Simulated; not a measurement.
**What a change does: single-point calculation on C2H10BNSi**

System: C2H10BNSi.
Method of run 1: RKS wB97M-V/def2-SVP.

The geometry comes from this level: PBE0-D4/def2-TZVP. Text and figures count atoms from 1; the logs count them from 0 in places.

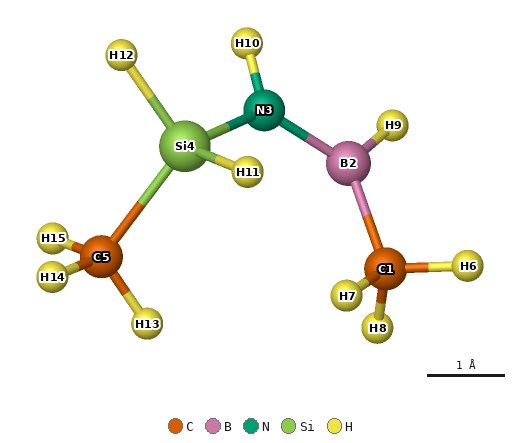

Figure 1. The structure (ball-and-stick view, seen at a tilt; atoms are numbered from 1 in the order of the input).

The input, run 1:
```yaml
crystal:
  periodic: [false, false, false]
  atoms:
    - {symbol: C, position_ang: [-1.890350, 0.231983, -0.673134]}
    - {symbol: B, position_ang: [-0.896228, -0.870649, -1.180602]}
    - {symbol: N, position_ang: [0.289334, -1.200589, -0.500813]}
    - {symbol: Si, position_ang: [0.915432, -0.507139, 0.976667]}
    - {symbol: C, position_ang: [1.513346, 1.242452, 0.741152]}
    - {symbol: H, position_ang: [-2.907297, -0.170783, -0.621819]}
    - {symbol: H, position_ang: [-1.654822, 0.670139, 0.300477]}
    - {symbol: H, position_ang: [-1.937327, 1.047027, -1.405141]}
    - {symbol: H, position_ang: [-1.138172, -1.465975, -2.198411]}
    - {symbol: H, position_ang: [0.856598, -1.923544, -0.918590]}
    - {symbol: H, position_ang: [-0.128933, -0.539945, 2.034601]}
    - {symbol: H, position_ang: [2.044261, -1.382387, 1.395633]}
    - {symbol: H, position_ang: [0.699296, 1.890192, 0.407690]}
    - {symbol: H, position_ang: [1.905136, 1.645007, 1.679057]}
    - {symbol: H, position_ang: [2.308025, 1.283412, -0.007367]}
basis:
  gaussian: {orbitals: def2-SVP}
hamiltonian: {xc: {name: wB97M-V}}
output: {orbitals: {seedname: orbitals}}
```

Hardware: 4 threads of Arm Neoverse V2, 23 GiB of memory available, shared host.

Output (run 1):
```
Functional definition: wB97M-V
  parameter omega = 0.3/bohr
  parameter cx = 0.15
  parameter cx01 = 1.007
  parameter cx10 = 0.259
  parameter css00 = 0.443
  parameter css04 = -1.437
  parameter css10 = -4.535
  parameter css20 = -3.390
  parameter css43 = 4.278
  parameter cos00 = 1.000
  parameter cos10 = 1.358
  parameter cos20 = 2.924
  parameter cos21 = -8.812
  parameter cos60 = -1.390
  parameter cos61 = 9.142
  parameter b = 6.0
  parameter c = 0.01
  gx(w, u) = 1 - cx + cx01*u + cx10*w
  gss(w, u) = css00 + css04*u^4 + css10*w + css20*w^2 + css43*w^4*u^3
  gos(w, u) = cos00 + cos10*w + (cos20 + cos21*u)*w^2 + (cos60 + cos61*u)*w^6
  exchange = spin_sum(e_x_unif_sr(omega)*gx(b97_w, b97_u_x)) + cx*exact_x_sr(omega) + exact_x_lr(omega)
  correlation = spin_sum(e_c_pw_mod_same_spin*gss(b97_w, b97_u_same))
      + integral(e_c_pw_mod_opposite_spin*gos(b97_w_opposite, b97_u_opposite)) + vv10(b, c)
1418 factors; their error is unknown
407 factors; integrals over basis functions are off by at most 9.5e-6 eV
mean field evaluation 1: about -12267.6523 eV, gradient 5.4e1 eV
mean field evaluation 2: about -12269.8054 eV, gradient 4.5e1 eV
mean field evaluation 4: about -12274.1388 eV, gradient 2.0e0 eV
mean field evaluation 8: about -12274.1549 eV, gradient 7.4e-2 eV
mean field evaluation 16: about -12274.1499 eV, gradient 2.8e-5 eV
mean field -12274.14989844 eV, -451.0666890502 hartree, gradient 2.8e-5 eV, S^2 0.000000; 0 other end points of the search recorded, 0 dependent functions left out
reference -12274.14994747 eV, -451.0666908521 hartree; 24, 24 occupied and 100, 100 virtual orbitals, 1418 factors
Total energy: -12274.14994747 eV, -451.0666908521 hartree
```

For run 2 the input was changed thus:
```diff
-  gaussian: {orbitals: def2-SVP}
+  gaussian: {orbitals: "def2-QZVPP.json"}
```

What does this change do to the results?

The total energy of run 2 is 197.1 kcal/mol lower, which measures the change of settings and not a stability. The HOMO goes from −10.25 to −10.36 eV. The LUMO goes from 2.49 to 1.46 eV. The basis functions go from 124 to 598. On the same kind of shared host run 2 took about 5 times as long.

Output (run 2):
```
Functional definition: wB97M-V
  parameter omega = 0.3/bohr
  parameter cx = 0.15
  parameter cx01 = 1.007
  parameter cx10 = 0.259
  parameter css00 = 0.443
  parameter css04 = -1.437
  parameter css10 = -4.535
  parameter css20 = -3.390
  parameter css43 = 4.278
  parameter cos00 = 1.000
  parameter cos10 = 1.358
  parameter cos20 = 2.924
  parameter cos21 = -8.812
  parameter cos60 = -1.390
  parameter cos61 = 9.142
  parameter b = 6.0
  parameter c = 0.01
  gx(w, u) = 1 - cx + cx01*u + cx10*w
  gss(w, u) = css00 + css04*u^4 + css10*w + css20*w^2 + css43*w^4*u^3
  gos(w, u) = cos00 + cos10*w + (cos20 + cos21*u)*w^2 + (cos60 + cos61*u)*w^6
  exchange = spin_sum(e_x_unif_sr(omega)*gx(b97_w, b97_u_x)) + cx*exact_x_sr(omega) + exact_x_lr(omega)
  correlation = spin_sum(e_c_pw_mod_same_spin*gss(b97_w, b97_u_same))
      + integral(e_c_pw_mod_opposite_spin*gos(b97_w_opposite, b97_u_opposite)) + vv10(b, c)
1711 factors; their error is unknown
505 factors; integrals over basis functions are off by at most 8.9e-6 eV
mean field evaluation 1: about -12272.9124 eV, gradient 6.9e1 eV
mean field evaluation 2: about -12275.4939 eV, gradient 5.9e1 eV
mean field evaluation 4: about -12282.6766 eV, gradient 2.9e0 eV
mean field evaluation 8: about -12282.7002 eV, gradient 1.0e-1 eV
mean field evaluation 16: about -12282.6984 eV, gradient 1.2e-4 eV
mean field -12282.69841883 eV, -451.3808413799 hartree, gradient 2.8e-5 eV, S^2 0.000000; 0 other end points of the search recorded, 0 dependent functions left out
reference -12282.69849722 eV, -451.3808442608 hartree; 24, 24 occupied and 574, 574 virtual orbitals, 1711 factors
Total energy: -12282.69849722 eV, -451.3808442608 hartree
```

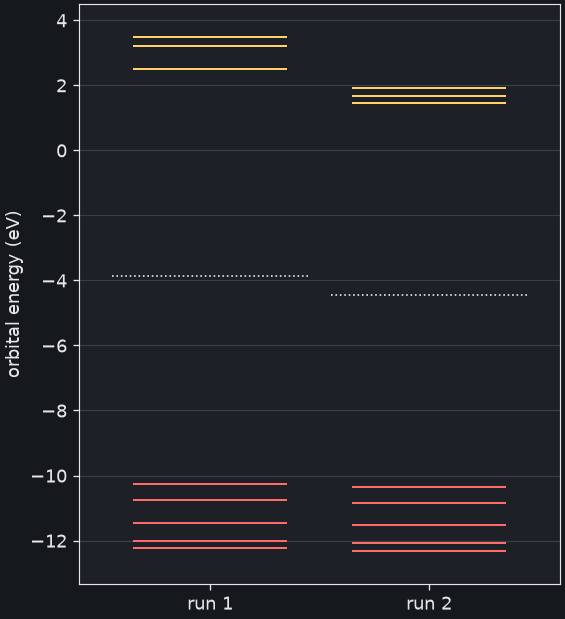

Figure 2. The five highest filled and three lowest empty orbital energies of the two runs; the dotted lines part filled from empty levels. The HOMO–LUMO gap is 12.75 eV in run 1 and 11.82 eV in run 2.

The two runs side by side:

```csv
quantity,run 1,run 2
outcome,converged,converged
total energy (hartree),−451.066691,−451.380844
HOMO (eV),−10.25,−10.36
LUMO (eV),2.49,1.46
basis functions,124,598
wall time (shared host),5 s,25 s
```
